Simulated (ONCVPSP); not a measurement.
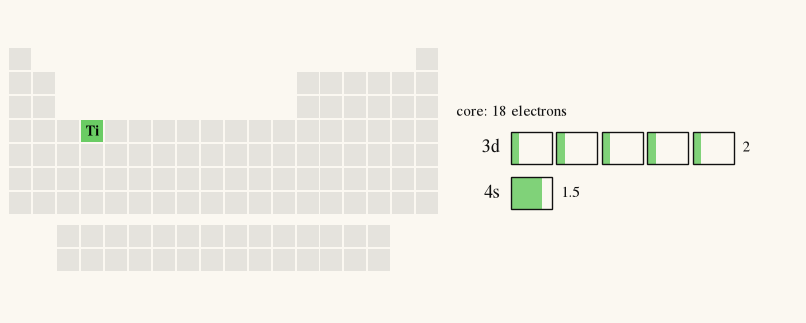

Figure 1. Left, the place of titanium in the periodic table; right, the valence shells of the reference configuration: a box for each of the 2l + 1 orbitals, shaded by the share of the shell that is filled, with the electron count at the right. The shells are those of the unaltered input.

**Run report: Ti, pseudopotential generation**

System: titanium (Ti, Z = 22), core [Ar], reference valence 3d2 4s1.5 (an ion of charge +0.5), valence charge 4. (This line and the method describe the unaltered input from which the odd one was made.)
Method: ONCV potential, PBEsol, scalar-relativistic, made with ONCVPSP 4.0.1.

**The input**
```
# ATOM AND REFERENCE CONFIGURATION
# atsym  z   nc   nv     iexc    psfile
  Ti 22.00    5    2  -116133      upf
#
#   n    l    f
    1    0    2.00
    2    0    2.00
    2    1    6.00
    3    0    2.00
    3    1    6.00
    3    2    2.00
    4    0    1.50
#
# PSEUDOPOTENTIAL AND OPTIMIZATION
# lmax
    2
#
#   l,   rc,      ep,       ncon, nbas, qcut
    0    3.10    0.00    4    3    1.70
    1    3.05    0.15    4    8    2.20
    2    1.45    0.00    4    8   10.30
#
# LOCAL POTENTIAL
# lloc, lpopt,  rc(5),   dvloc0
    2    5    1.45    0.00
#
# VANDERBILT-KLEINMAN-BYLANDER PROJECTORs
# l, nproj, debl
    0    2    3.20
    1    3    3.50
    2    0    3.20
#
# MODEL CORE CHARGE
# icmod, fcfact, rcfact
    3    5.00    1.10
#
# LOG DERIVATIVE ANALYSIS
# epsh1, epsh2, depsh
   -2.00    5.00    0.02
#
# OUTPUT GRID
# rlmax, drl
    6.00    0.01
#
# TEST CONFIGURATIONS
# ncnf
    4
# nvcnf
#   n    l    f
    2
    3    2    2.00
    4    0    2.00
#
    2
    3    2    2.00
    4    0    1.00
#
    2
    3    2    2.00
    4    0    0.00
#
    2
    3    2    1.00
    4    0    0.00
#
```

Hardware: 1 CPU thread, shared host.

Run as:
```bash
oncvpsp.x < Ti.dat > Ti.out
```

**Output (extracts)**
```
ONCVPSP  (Optimized Norm-Conservinng Vanderbilt PSeudopotential)
scalar-relativistic version 4.0.1

ONCVPSP  (Optimized Norm-Conservinng Vanderbilt PSeudopotential)
scalar-relativistic version 4.0.1 03/01/2019

While it is not required under the terms of the GNU GPL, it is
suggested that you cite D. R. Hamann, Phys. Rev. B 88, 085117 (2013)
in any publication utilizing these pseudopotentials.

test_data: must have ncon+3 <= nbas <= ncon+5, l=   0
 for nproj=2
ERROR: test_data found   1 ERROR; stopping
```

**What the run reported**

- outcome: refused by the program

**What went wrong**

One thing in this input was made wrong on purpose: nbas of l = 0 set to 3. The generator stopped with the message “test_data: must have ncon+3 <= nbas <= ncon+5, l= 0”. In words: the input breaks a rule of the program on the basis size: nbas must lie between ncon + 3 and ncon + 5.

Time and hardware: the ONCVPSP run behind this lasted 0.01 s of wall time on one thread (processor not recorded).
